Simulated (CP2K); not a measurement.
# SiHClF2 (SMILES F[SiH](F)Cl) at GFN1-xTB

What is the vertical ionisation energy of SiHClF2 at GFN1-xTB? 

Program for the calculation: CP2K 2026.2.

6 further runs of the same task are left out: 2 that didn't finish, 4 set aside as unsound or not needed. Runs told in other sessions of the task aren't counted.

### 1 The structure to begin with

SiHClF2 has 5 atoms, charge 0, and is taken as a singlet. SMILES: `F[SiH](F)Cl`. Geometry: relaxed at PBE0-D4/def2-TZVP.

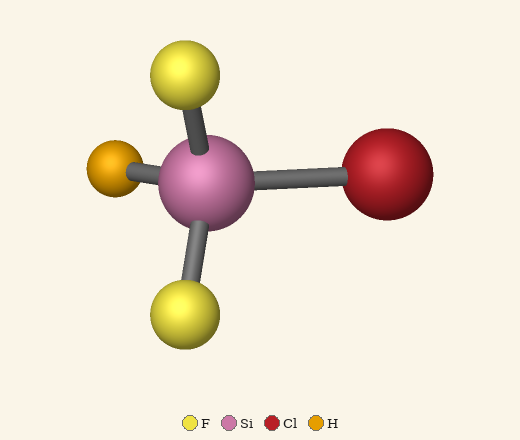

The structure, seen from a chosen angle (fluorine yellow, silicon pink, chlorine red, hydrogen amber).

### 2 A single-point energy at GFN1-xTB

File gas.inp:

```
&GLOBAL
   PROJECT_NAME gas
   RUN_TYPE ENERGY
   PRINT_LEVEL MEDIUM
&END
&FORCE_EVAL
   METHOD QUICKSTEP
   &DFT
      CHARGE 0
      MULTIPLICITY 1
      &QS
         METHOD XTB
         EPS_DEFAULT 1.0E-10
         &XTB
            GFN_TYPE TBLITE
            &TBLITE
               METHOD GFN1
            &END
            CHECK_ATOMIC_CHARGES F
         &END
      &END
      &POISSON
         PERIODIC NONE
         POISSON_SOLVER ANALYTIC
      &END
      &SCF
         SCF_GUESS ATOMIC
         EPS_SCF 1.0E-06
         MAX_SCF 150
         ADDED_MOS 8
         &DIAGONALIZATION
            ALGORITHM STANDARD
         &END
         &MIXING
            METHOD DIRECT_P_MIXING
            ALPHA 0.4
         &END
         &SMEAR ON
            METHOD FERMI_DIRAC
            ELECTRONIC_TEMPERATURE [K] 300
         &END
      &END
      &PRINT
         &MOMENTS
            PERIODIC F
            REFERENCE COM
            MAX_MOMENT 1
         &END
         &MO ON
            ENERGIES T
            OCCUPATION_NUMBERS T
            NDIGITS 6
            &EACH
               QS_SCF 0
            &END
            ADD_LAST NUMERIC
         &END
         &HIRSHFELD OFF
         &END
      &END
   &END
   &SUBSYS
      &CELL
         ABC [angstrom] 14.6 14.2 14.8
         PERIODIC NONE
      &END
      &COORD
         F     -0.339600    -0.621400     1.420100
         Si     0.095900    -0.000200     0.037800
         F     -0.033500     1.566800     0.156500
         Cl    -1.157500    -0.656000    -1.401500
         H      1.484600    -0.363000    -0.254200
      &END
      &TOPOLOGY
         &CENTER_COORDINATES
         &END
      &END
   &END
&END
```

Started as:

```bash
$ OMP_NUM_THREADS=1 cp2k.psmp gas.inp > gas.out
```

The log of the run, cut to the lines that bear on the results:

```text
CP2K| version string:                                       CP2K version 2026.2
[...]
 GLOBAL| Method name                                                        CP2K
[...]
 GLOBAL| Run type                                                         ENERGY
[...]
                             - Atoms:                                          5
[...]
                             - Spherical basis functions:                     28
[...]
 Number of electrons:                                                         26
[...]
  *** SCF run converged in    14 steps ***
[...]
  Fermi energy:                                                -0.17730450303841
[...]
 TB_DIPOLE| Moment [Debye]          0.90295812      -0.75139423      -1.08236835
 TB_DIPOLE| Derivative [a.u.]       0.00000000       0.00000000       0.00000000
[...]
 ENERGY| Total FORCE_EVAL ( QS ) energy [hartree]            -17.162846004035558
[...]
```

It took 0.24 s on 1 thread of Arm Neoverse V2, shared host.

### 3 The doublet cation, same level

File calc.inp:

```
&GLOBAL
  PROJECT calc
  RUN_TYPE ENERGY
  PRINT_LEVEL MEDIUM
&END GLOBAL

&FORCE_EVAL
  METHOD QS
  &DFT
    CHARGE 1
    MULTIPLICITY 2
    UNRESTRICTED_KOHN_SHAM T
    &QS
      METHOD XTB
      EPS_DEFAULT 1.0E-10
      &XTB
        GFN_TYPE TBLITE
        &TBLITE
          METHOD GFN1
        &END TBLITE
        CHECK_ATOMIC_CHARGES F
      &END XTB
    &END QS
    &POISSON
      PERIODIC NONE
      POISSON_SOLVER ANALYTIC
    &END POISSON
    &SCF
      SCF_GUESS ATOMIC
      EPS_SCF 1.0E-06
      MAX_SCF 150
      ADDED_MOS 8
      &DIAGONALIZATION
        ALGORITHM STANDARD
      &END DIAGONALIZATION
      &MIXING
        METHOD DIRECT_P_MIXING
        ALPHA 0.4
      &END MIXING
      &SMEAR ON
        METHOD FERMI_DIRAC
        ELECTRONIC_TEMPERATURE [K] 300
        FIXED_MAGNETIC_MOMENT 1.0
      &END SMEAR
    &END SCF
    &PRINT
      &MOMENTS
        PERIODIC F
        REFERENCE COM
        MAX_MOMENT 1
      &END MOMENTS
      &MO ON
        ENERGIES T
        OCCUPATION_NUMBERS T
        NDIGITS 6
        &EACH
          QS_SCF 0
        &END EACH
        ADD_LAST NUMERIC
      &END MO
      &HIRSHFELD OFF
      &END HIRSHFELD
    &END PRINT
  &END DFT
  &SUBSYS
    &CELL
      ABC [angstrom] 14.6 14.2 14.8
      PERIODIC NONE
    &END CELL
    &COORD
      F     -0.339600    -0.621400     1.420100
      Si     0.095900    -0.000200     0.037800
      F     -0.033500     1.566800     0.156500
      Cl    -1.157500    -0.656000    -1.401500
      H      1.484600    -0.363000    -0.254200
    &END COORD
    &TOPOLOGY
      &CENTER_COORDINATES
      &END CENTER_COORDINATES
    &END TOPOLOGY
  &END SUBSYS
&END FORCE_EVAL
```

Started as:

```bash
$ OMP_NUM_THREADS=1 cp2k.psmp -i calc.inp -o calc.out
```

The log of the run, cut to the lines that bear on the results:

```text
CP2K| version string:                                       CP2K version 2026.2
[...]
 GLOBAL| Method name                                                        CP2K
[...]
 GLOBAL| Run type                                                         ENERGY
[...]
                             - Atoms:                                          5
[...]
                             - Spherical basis functions:                     28
[...]
 Number of electrons:                                                         13
[...]
  *** SCF run converged in    23 steps ***
[...]
  Fermi energy:                                                -0.56357647479671
[...]
 TB_DIPOLE| Moment [Debye]          2.03271372      -1.99966008      -2.97050693
 TB_DIPOLE| Derivative [a.u.]       0.00000000       0.00000000       0.00000000
[...]
 ENERGY| Total FORCE_EVAL ( QS ) energy [hartree]            -16.577596185170396
[...]
```

It took 0.28 s on 1 thread of Arm Neoverse V2, shared host.

### 4 Outcome

Level: GFN1-xTB.

| quantity | value |
| --- | --- |
| singlet SiHClF2: total energy | -17.16285 Eh |
| singlet SiHClF2: dipole moment (from atomic charges alone) | 1.60 D |
| singlet SiHClF2: HOMO energy | -12.93 eV |
| singlet SiHClF2: LUMO energy | -3.93 eV |
| singlet SiHClF2: HOMO–LUMO gap | 9.00 eV |
| singlet SiHClF2: dispersion energy | -3.29 kJ/mol |
| doublet cation: total energy | -16.57760 Eh |
| doublet cation: HOMO energy (highest over α and β) | -19.14 eV |
| doublet cation: LUMO energy (lowest over α and β) | -19.02 eV |
| doublet cation: dispersion energy | -3.29 kJ/mol |
| vertical ionisation energy (to the doublet cation) | 15.925 eV |

Removing an electron at fixed nuclei costs 15.93 eV (1537 kJ/mol). xTB total energies overstate such differences by several eV unless an empirical shift is taken off; none is applied here. The dipole (singlet SiHClF2) comes from point charges on the atoms alone, without atomic dipoles, so it is partial.
